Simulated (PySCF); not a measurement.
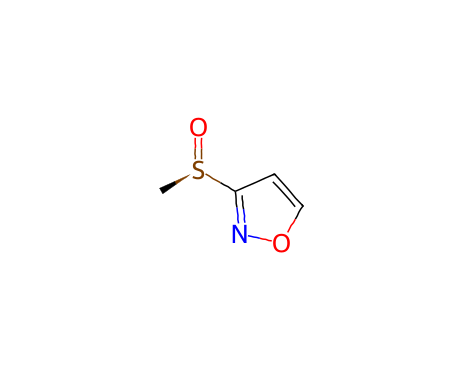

**Transcribe the drawing into SMILES.**

C[S@@](=O)c1ccon1

**What is the molecular formula?**

C4H5NO2S.

**An optimisation with GFN2-xTB gave a structure of which point group?**

C1.

More results for the same structure follow; atom numbers are the same in all pictures, views and colours differ. The geometry was computed by an optimisation with GFN2-xTB. No frequency run is at hand to confirm it as a minimum.

## Dipole moment

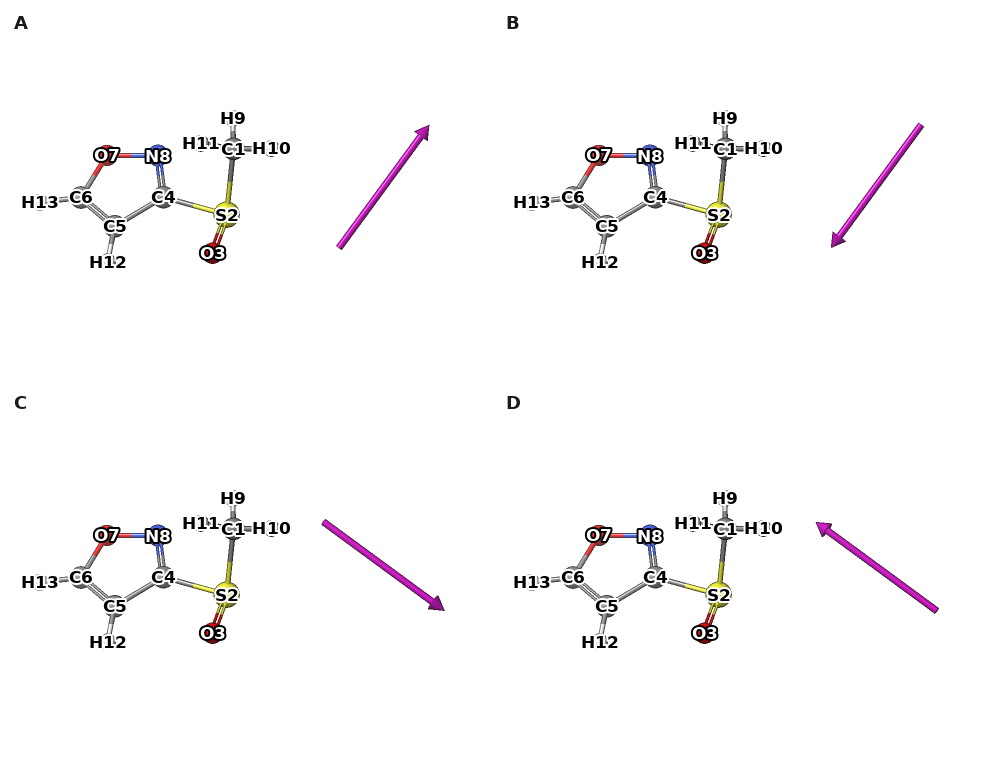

The same molecule four times, each with an arrow. No frequency run is at hand to confirm it as a minimum. Properties computed with ωB97X-D/def2-SVPD, gas phase (PySCF 2.14.0).

**Which arrow points along the dipole moment, from the negative to the positive end?**

D. The dipole moment is 1.94 D; it points from the side of O3 to the side of H13 (the outermost atoms at the two ends).

## Excitation

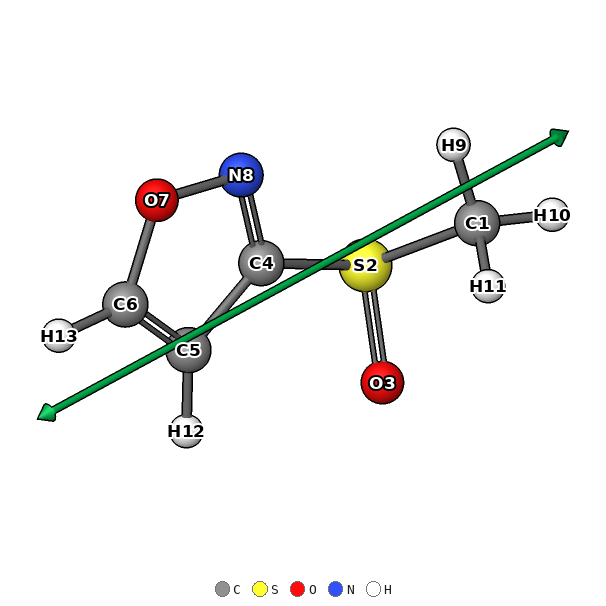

The double arrow shows the direction of the transition dipole to excited singlet state 4 (its length means nothing). No frequency run is at hand to confirm it as a minimum. Properties computed with TDDFT ωB97X-D/def2-SVPD, vertical, gas phase, core orbitals frozen in the response (PySCF 2.14.0).

**Where does the transition lie, and how strong is it?**

6.47 eV (191 nm), oscillator strength 0.11, mainly HOMO−1 → LUMO (weight 0.84); transition dipole 2.07 D.

## Polarisability

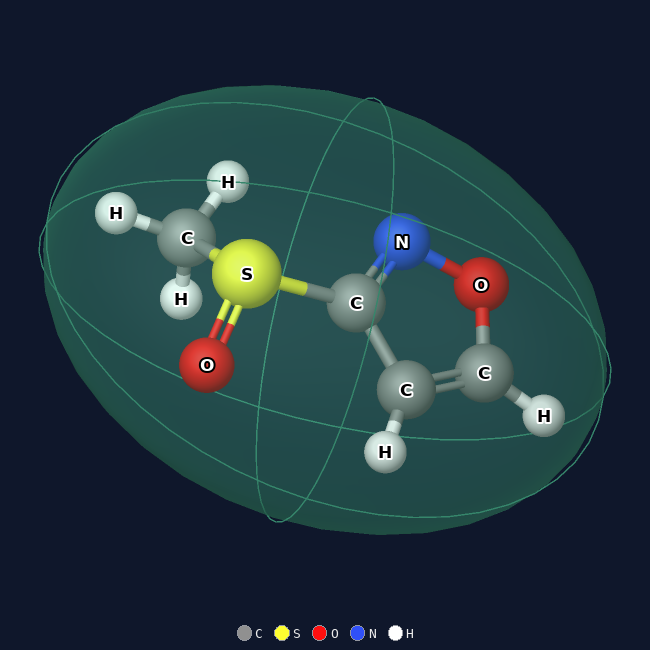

The ellipsoid shows the static dipole polarisability: its half-axes are proportional to the principal values. No frequency run is at hand to confirm it as a minimum. Computed with ωB97X-D/def2-SVPD (PySCF 2.14.0).

**Give the principal values, the mean and the anisotropy.**

Principal values 57.8, 78.5, 98.4 bohr³; mean 78.3 bohr³ (11.60 Å³); anisotropy 35.1 bohr³, so the longest axis is 1.70 times the shortest.

The TDDFT wB97X-D/def2-SVPD run behind this (13 atoms in its input) took 55 s of wall time on one thread (processor not recorded).
